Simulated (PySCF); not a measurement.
# C₃H₁₃PSi₂: runs on many settings

Which settings matter for C₃H₁₃PSi₂ (`CC(C)[SiH2][SiH2]P`), and how do bad ones show?

The runs use PySCF 2.14.0, with density-fitted response routines of our own; the level of theory stands in each step. All values are computed, except where a source is named. Atoms are numbered from 0 throughout.

## Step 1: The starting structure

19 atoms, charge 0, multiplicity 1; geometry from: GFN2-xTB.

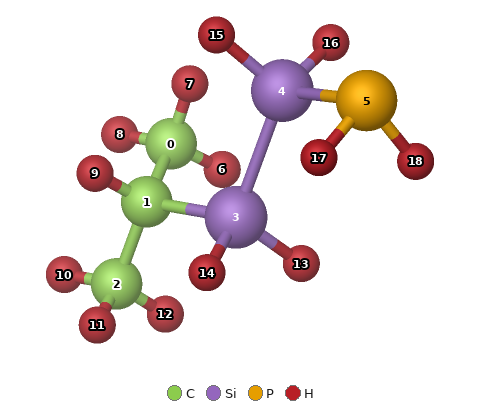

The starting geometry (carbon green, silicon purple, phosphorus amber, hydrogen red), atoms numbered.

## Step 2: TDDFT and polarisability: B3LYP/ANO-RCC-VDZP

Job settings and geometry (Å):

```
{"job": {"kind": "uv", "xc": "B3LYP", "basis": "ANO-RCC-VDZP", "nstates": 3, "ntriplets": 5, "tda": true, "scf": {"conv": 1e-11}}, "charge": 0, "multiplicity": 1}
C     -1.626128     1.134340    -0.425216
C     -1.300647    -0.036569     0.497559
C     -2.362401    -1.123882     0.365767
Si     0.450696    -0.724720     0.147716
Si     2.038911     0.971710     0.309099
P      4.151238     0.232984     0.378947
H     -1.613332     0.815405    -1.465504
H     -0.903114     1.939380    -0.304946
H     -2.618046     1.529524    -0.208524
H     -1.331215     0.334918     1.528082
H     -3.350208    -0.729759     0.601388
H     -2.155865    -1.950317     1.041404
H     -2.387686    -1.513221    -0.649491
H      0.430022    -1.349312    -1.187513
H      0.692543    -1.831334     1.092042
H      1.916153     1.807015     1.513604
H      2.038700     1.909452    -0.824571
H      3.908730    -0.769365     1.298221
H      4.011846    -0.636997    -0.685199
```

Level: TDA B3LYP/ANO-RCC-VDZP, vertical, gas phase, core orbitals frozen in the response.

Run with:

```bash
$ OMP_NUM_THREADS=1 python probes_run.py task.json out
```

One launch serves the whole session: the jobs run in the order shown.

What it wrote:

```text
final grid: 139240 points
cycle   1  E = -1042.1074729475  dE =  1.354e-01  |g| = 4.414e-01  |ddm| = 5.477e+00
cycle   2  E = -1042.0701207473  dE =  3.735e-02  |g| = 5.755e-01  |ddm| = 1.217e+00
cycle   3  E = -1042.1619656375  dE = -9.184e-02  |g| = 5.229e-02  |ddm| = 7.600e-01
cycle   4  E = -1042.1625904563  dE = -6.248e-04  |g| = 2.533e-02  |ddm| = 8.428e-02
cycle   5  E = -1042.1627557107  dE = -1.653e-04  |g| = 5.143e-03  |ddm| = 2.865e-02
cycle   6  E = -1042.1627626728  dE = -6.962e-06  |g| = 9.703e-04  |ddm| = 6.293e-03
cycle   7  E = -1042.1627629870  dE = -3.141e-07  |g| = 2.022e-04  |ddm| = 1.625e-03
cycle   8  E = -1042.1627630021  dE = -1.511e-08  |g| = 6.249e-05  |ddm| = 3.613e-04
cycle   9  E = -1042.1627630035  dE = -1.381e-09  |g| = 1.525e-05  |ddm| = 9.885e-05
cycle  10  E = -1042.1627630035  dE = -7.981e-11  |g| = 3.642e-06  |ddm| = 2.102e-05
cycle  11  E = -1042.1627630036  dE = -3.865e-12  |g| = 1.027e-06  |ddm| = 5.333e-06
converged SCF energy = -1042.1627630036

Static polarisability (au): isotropic 117.474, principal 91.251 105.952 155.219

Singlet excitations
state   eV       nm        f      main configurations
  1   5.6552    219.2   0.10732   H->L 0.91
  2   6.0706    204.2   0.00550   H->L+2 0.69, H->L+1 0.23
  3   6.1549    201.4   0.01509   H->L+1 0.67, H->L+2 0.18

Triplet excitations (Tamm-Dancoff, eV): 5.0535 5.4680 5.5959 5.7656 6.1122
```

Run time: 24 s. Hardware: 1 thread of Arm Neoverse V2, shared host; peak memory 0.71 GiB.

Frontier orbitals and where they lie:

```
orbital     eV                        atoms
 HOMO−3  -8.99   P5 44 %, Si4 20 %, Si3 8 %
 HOMO−2  -8.51  Si4 35 %, Si3 19 %, P5 13 %
 HOMO−1  -8.08   C1 26 %, Si3 23 %, P5 11 %
   HOMO  -6.80  P5 51 %, Si4 15 %, Si3 13 %
   LUMO  -0.42  Si4 23 %, Si3 17 %, P5 14 %
 LUMO+1   0.04   Si4 14 %, P5 13 %, H16 8 %
 LUMO+2   0.19  Si4 34 %, Si3 29 %, H13 8 %
```

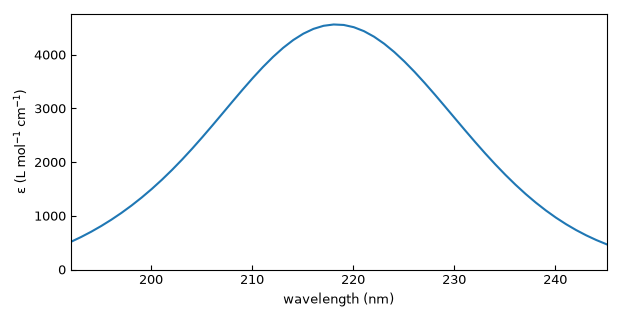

Absorption spectrum: each of the 3 states is a Gaussian band of 0.4 eV half-width at 1/e. Beyond the last state computed it falls off for lack of states.

Ground-state properties from the same run:

```
           property  computed
  dipole moment (D)      1.52
polarisability (Å³)     17.41
 HOMO–LUMO gap (eV)      6.38
      −ε(HOMO) (eV)      6.80
```

## Step 3: Nuclear shieldings: PBE0/pcSseg-1

Settings changed since step 2:

```diff
@@ -1,2 +1,2 @@
-{"job": {"kind": "uv", "xc": "B3LYP", "basis": "ANO-RCC-VDZP", "nstates": 3, "ntriplets": 5, "tda": true, "scf": {"conv": 1e-11}}, "charge": 0, "multiplicity": 1}
+{"job": {"kind": "nmr", "xc": "PBE0", "basis": "pcSseg-1", "pop": true, "scf": {"level_shift": 0.3}}, "charge": 0, "multiplicity": 1}
 C     -1.626128     1.134340    -0.425216
```

Level: GIAO PBE0/pcSseg-1 NMR shielding, non-relativistic, gas phase.

What it wrote:

```text
final grid: 139240 points
cycle   1  E = -1041.8637886382  dE =  1.291e-01  |g| = 3.083e-01  |ddm| = 3.648e+00
cycle   2  E = -1041.8964931954  dE = -3.270e-02  |g| = 1.231e-01  |ddm| = 4.719e-01
cycle   3  E = -1041.9007241878  dE = -4.231e-03  |g| = 2.940e-02  |ddm| = 1.622e-01
cycle   4  E = -1041.9010663131  dE = -3.421e-04  |g| = 1.090e-02  |ddm| = 5.866e-02
cycle   5  E = -1041.9011264212  dE = -6.011e-05  |g| = 3.774e-03  |ddm| = 2.244e-02
cycle   6  E = -1041.9011357137  dE = -9.293e-06  |g| = 1.460e-03  |ddm| = 9.931e-03
cycle   7  E = -1041.9011375213  dE = -1.808e-06  |g| = 6.089e-04  |ddm| = 4.792e-03
cycle   8  E = -1041.9011378895  dE = -3.682e-07  |g| = 2.757e-04  |ddm| = 2.286e-03
cycle   9  E = -1041.9011379697  dE = -8.014e-08  |g| = 1.215e-04  |ddm| = 1.118e-03
cycle  10  E = -1041.9011379874  dE = -1.779e-08  |g| = 5.720e-05  |ddm| = 5.527e-04
cycle  11  E = -1041.9011379914  dE = -3.972e-09  |g| = 2.828e-05  |ddm| = 2.623e-04
cycle  12  E = -1041.9011379923  dE = -9.338e-10  |g| = 1.293e-05  |ddm| = 1.298e-04
level shift removed, Fock matrix diagonalised once more
converged SCF energy = -1041.9011379923

GIAO shielding tensors (ppm)
atom      isotropic    diamagn.    paramagn.     s11        s22        s33       span
  0 C      163.747     249.807     -86.060    149.036    157.349    184.855     35.819
  1 C      169.575     251.410     -81.835    164.283    168.860    175.582     11.300
  2 C      163.105     246.701     -83.596    147.848    153.934    187.532     39.685
  3 Si     399.904     882.826    -482.922    353.071    372.216    474.424    121.352
  4 Si     445.349     881.664    -436.315    425.895    439.305    470.846     44.951
  5 P      626.774     966.884    -340.110    552.842    604.357    723.123    170.282
  6 H       30.908      32.071      -1.163     27.634     29.022     36.067      8.433
  7 H       30.515      32.388      -1.873     24.749     30.537     36.259     11.510
  8 H       30.443      30.684      -0.241     26.050     27.689     37.589     11.538
  9 H       30.666      33.653      -2.987     27.142     28.912     35.945      8.802
 10 H       30.391      29.220       1.171     25.828     27.619     37.725     11.897
 11 H       30.350      29.918       0.431     25.343     28.554     37.151     11.808
 12 H       30.865      30.376       0.489     27.107     29.179     36.308      9.201
 13 H       28.026      31.688      -3.662     24.708     27.480     31.890      7.182
 14 H       27.833      31.771      -3.938     23.721     27.299     32.480      8.759
 15 H       27.840      30.204      -2.364     23.422     27.057     33.040      9.618
 16 H       27.734      30.143      -2.409     23.318     27.170     32.713      9.394
 17 H       30.875      31.026      -0.151     25.514     28.409     38.701     13.187
 18 H       30.910      31.050      -0.140     25.607     28.451     38.671     13.065
```

Run time: 25 s. Hardware: 1 thread of Arm Neoverse V2, shared host; peak memory 0.92 GiB.

Shifts follow as δ = σ(reference) − σ, with reference shieldings (ppm) from runs at the same level and on the same kind of geometry: 1H TMS 31.72, 13C TMS 186.9, 29Si TMS 349.2, 31P H3PO4 318.4. The references are single molecules in the gas phase, so shifts against H2O, NH3, PH3, H3PO4 or CFCl3 are not on the usual liquid scales and can be off by tens of ppm. Atoms listed in one row are averaged.

```
                    atoms                            environment  σ (ppm)  δ (ppm)  δ scaled to CDCl3
                   C0, C2                          methyl carbon    163.4     23.5               21.0
                       C1                    sp3 CH bonded to Si    169.6     17.3               15.0
                 H15, H16  hydrogen on a silicon bonded to P, Si    27.79     3.93                  –
                 H13, H14  hydrogen on a silicon bonded to C, Si    27.93     3.79                  –
H6, H7, H8, H10, H11, H12            hydrogen on a methyl carbon    30.58     1.14               1.18
                       H9     hydrogen on an sp3 CH bonded to Si    30.67     1.05               1.10
                 H17, H18  hydrogen on a phosphorus bonded to Si    30.89     0.82                  –
                      Si3           silicon bonded to C, Si, 2 H    399.9    -50.7                  –
                      Si4           silicon bonded to P, Si, 2 H    445.3    -96.2                  –
                       P5           phosphorus bonded to Si, 2 H    626.8   -308.4                  –
```

The scaled column applies a straight-line fit of computed shieldings to shifts measured in CDCl3 (root-mean-square error 0.16 ppm for H, 1.9 ppm for C).

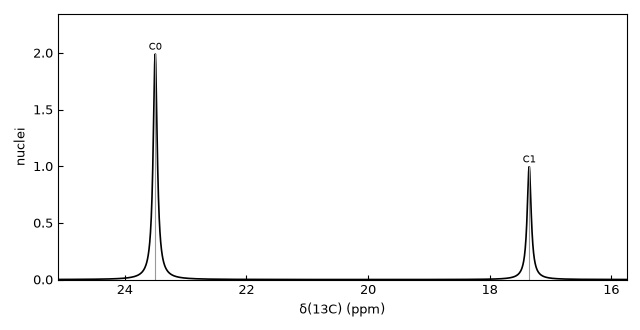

13C lines at the computed shifts, without couplings. Lines are broadened to a width of 0.08 ppm (Lorentzian).

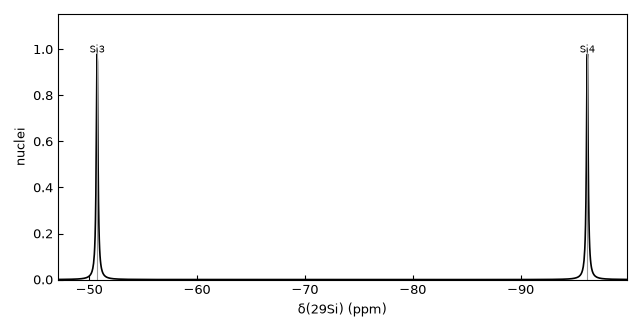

29Si lines at the computed shifts, without couplings. Lines are broadened to a width of 0.18 ppm (Lorentzian).

Charges from the same density, by scheme (e):

```
 atoms  Mulliken    IAO  Hirshfeld  ESP fit
C0, C2     -0.24  -0.41      -0.12    -0.49
    C1     -0.60  -0.34      -0.10     0.47
   Si3      0.36   0.44       0.24    -0.20
   Si4      0.09   0.25       0.18     0.45
    P5     -0.20  -0.08      -0.02    -0.41
```

ESP fit charges:

C0 -0.47; C1 0.47; C2 -0.51; Si3 -0.20; Si4 0.45; P5 -0.41; H6 0.12; H7 0.08; H8 0.12; H9 -0.04; H10 0.11; H11 0.13; H12 0.13; H13 -0.01; H14 -0.03; H15 -0.10; H16 -0.10; H17 0.13; H18 0.13

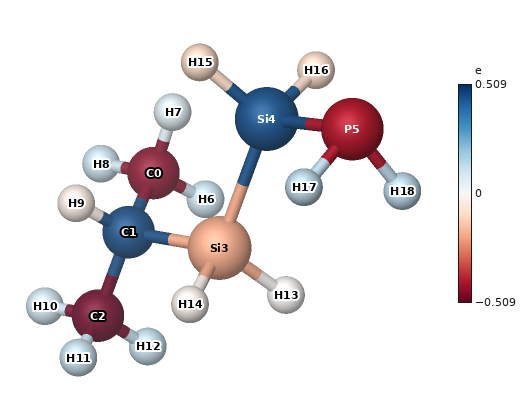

ESP fit charges, as colours on the atoms.

Mayer bond orders: C0–C1 1.03, C1–C2 1.03, C1–Si3 0.88, Si3–Si4 0.88, Si4–P5 0.99.

## Step 4: Ultraviolet spectrum: PBE0/def2-SVPD in dichloromethane

Settings changed since step 3:

```diff
@@ -1,2 +1,2 @@
-{"job": {"kind": "nmr", "xc": "PBE0", "basis": "pcSseg-1", "pop": true, "scf": {"level_shift": 0.3}}, "charge": 0, "multiplicity": 1}
+{"job": {"kind": "uv", "xc": "PBE0", "basis": "def2-SVPD", "solvent": "dichloromethane", "nstates": 1, "ntriplets": 5, "tda": false, "scf": {"guess": "huckel"}}, "charge": 0, "multiplicity": 1}
 C     -1.626128     1.134340    -0.425216
```

Level: TDDFT PBE0/def2-SVPD, vertical, IEF-PCM dichloromethane (non-equilibrium linear response), core orbitals frozen in the response.

What it wrote:

```text
final grid: 139240 points
cycle   1  E = -1040.0742809693  dE = -1.010e+00  |g| = 2.351e+00  |ddm| = 7.903e+00
cycle   2  E = -1036.2776057785  dE =  3.797e+00  |g| = 3.535e+00  |ddm| = 1.019e+02
cycle   3  E = -1041.3683354904  dE = -5.091e+00  |g| = 8.856e-01  |ddm| = 1.021e+02
cycle   4  E = -1041.5703155535  dE = -2.020e-01  |g| = 2.980e-01  |ddm| = 1.861e+00
cycle   5  E = -1041.5941894366  dE = -2.387e-02  |g| = 6.495e-02  |ddm| = 6.045e-01
cycle   6  E = -1041.5951755253  dE = -9.861e-04  |g| = 1.930e-02  |ddm| = 1.529e-01
cycle   7  E = -1041.5953038684  dE = -1.283e-04  |g| = 2.290e-03  |ddm| = 4.986e-02
cycle   8  E = -1041.5953057470  dE = -1.879e-06  |g| = 7.745e-04  |ddm| = 7.220e-03
cycle   9  E = -1041.5953059535  dE = -2.065e-07  |g| = 1.864e-04  |ddm| = 2.292e-03
cycle  10  E = -1041.5953059651  dE = -1.167e-08  |g| = 4.030e-05  |ddm| = 5.518e-04
cycle  11  E = -1041.5953059658  dE = -6.341e-10  |g| = 1.263e-05  |ddm| = 1.636e-04
converged SCF energy = -1041.5953059658

Static polarisability (au): isotropic 169.043, principal 139.229 158.144 209.758

Singlet excitations
state   eV       nm        f      main configurations
  1   5.8452    212.1   0.21478   H->L 0.96

Triplet excitations (Tamm-Dancoff, eV): 5.1402 5.5949 5.6647 5.8758 6.4342
```

Wall time 32 s (1 thread of Arm Neoverse V2, shared host); peak memory 1.1 GiB.

Key values: HOMO -7.01 eV, LUMO -0.11 eV; lowest singlet 5.85 eV.

[end of part 1 of 2]
